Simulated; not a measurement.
# Single-point calculation of C2H5AlN

The run: single-point calculation of C2H5AlN, multiplicity 2. Method and program: CCSD(T)/def2-SVP, UHF.

The geometry was optimised with B3LYP/def2-SVP.

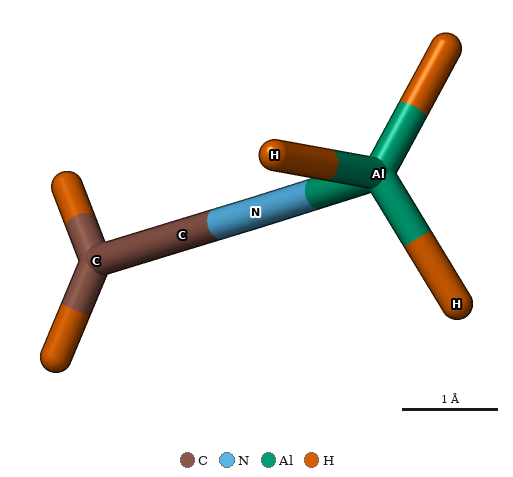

*The structure (stick view, seen at a tilt). Sticks mark near contacts.*

Bond lengths as drawn: Al–H 1.60 to 1.61 Å, Al–N 2.00 Å, C–C 1.38 Å, C–H 1.09 Å and C–N 1.17 Å.

**The input**
```yaml
crystal:
  periodic: [false, false, false]
  atoms:
    - {symbol: C, position_ang: [-0.886894, 1.376026, -1.384666]}
    - {symbol: C, position_ang: [-0.271474, 0.445156, -0.580272]}
    - {symbol: N, position_ang: [0.252409, -0.348796, 0.103278]}
    - {symbol: Al, position_ang: [1.115443, -1.686019, 1.316393]}
    - {symbol: H, position_ang: [-1.908183, 1.204287, -1.732590]}
    - {symbol: H, position_ang: [-0.352250, 2.283659, -1.674513]}
    - {symbol: H, position_ang: [0.555503, -3.050196, 0.694170]}
    - {symbol: H, position_ang: [0.415905, -1.205147, 2.685336]}
    - {symbol: H, position_ang: [2.661341, -1.328570, 1.135865]}
basis:
  gaussian:
    orbitals: def2-SVP
magnetization:
  spin_polarized: true
  initial_magnetization: 1
correlation:
  method: ccsd_t
  frozen_orbitals: {Al: 5, C: 1, H: 0, "N": 1}
scf:
  omitted_lower_state_checks: [cluster_reference, increment]
```

Run on 1 thread of Arm Neoverse V1, 24 GiB of memory available, shared host.

Command:
```bash
dft run run.yaml --threads 1 --pin off --max-ram 3480MiB --events-out events.jsonl --progress --plain --runs-dir runs
```

**Log**
```
Functional definition: HF
  name "HF"
  exchange = exact_x
  correlation = 0
these checks for a lower state are left out or cut short: cluster_reference, increment
851 factors; integrals over basis functions are off by at most 1.4e-3 eV
mean field evaluation 1: about -10195.5674 eV, gradient 1.9e1 eV
mean field evaluation 2: about -10195.5745 eV, gradient 1.9e1 eV
mean field evaluation 4: about -10198.1717 eV, gradient 3.6e0 eV
mean field evaluation 8: about -10198.4103 eV, gradient 4.3e-1 eV
mean field -10198.43007390 eV, -374.7853924716 hartree, gradient 1.9e-6 eV, S^2 0.937980; 0 other end points of the search recorded, 0 dependent functions left out
8 core orbitals not correlated: weight in the atoms' cores, before any rotation towards them, 1.000 or more for the frozen orbitals, at most 0.000 for the correlated occupied ones
reference -10198.43007390 eV, -374.7853924716 hartree; 11, 10 occupied and 66, 67 virtual orbitals, 851 factors
second order -12.37311194 eV of doubles, -0.00000000 eV of singles
cycle   1  -13.09519147 eV  change   -7.2e-1 eV  update   1.1e-1
cycle   2  -13.69343818 eV  change   -6.0e-1 eV  update   4.6e-2
cycle   3  -13.89318822 eV  change   -2.0e-1 eV  update   3.1e-2
cycle   4  -13.91784792 eV  change   -2.5e-2 eV  update   1.4e-2
cycle   5  -13.92186250 eV  change   -4.0e-3 eV  update   5.2e-3
cycle   6  -13.92253449 eV  change   -6.7e-4 eV  update   2.0e-3
cycle   7  -13.92327126 eV  change   -7.4e-4 eV  update   8.7e-4
cycle   8  -13.92356614 eV  change   -2.9e-4 eV  update   4.0e-4
cycle   9  -13.92343880 eV  change    1.3e-4 eV  update   1.9e-4
cycle  10  -13.92344789 eV  change   -9.1e-6 eV  update   9.0e-5
cycle  11  -13.92345125 eV  change   -3.4e-6 eV  update   4.9e-5
cycle  12  -13.92345630 eV  change   -5.1e-6 eV  update   2.4e-5
perturbative correction -0.47780484 eV, -0.0175590041 hartree
Total energy: -10212.83133504 eV, -375.3146290572 hartree
Checks for a lower state left out: cluster_reference, increment
```

**Results in brief**

```tsv
quantity	value
outcome	converged
total energy	−375.314629 hartree
SCF energy	−374.785392 hartree
MP2 energy	−375.240096 hartree
CCSD energy	−375.297070 hartree
correlation energy	−0.529237 hartree
(T) correction	−0.017559 hartree
basis functions	85
T1 diagnostic	0.031
⟨S²⟩	0.938
SCF solution under orbital rotations	stable
wall time	17 s
peak memory	0.5 GiB
```

⟨S²⟩ is 0.94 against 0.75 for a pure state: the solution is spin-contaminated.
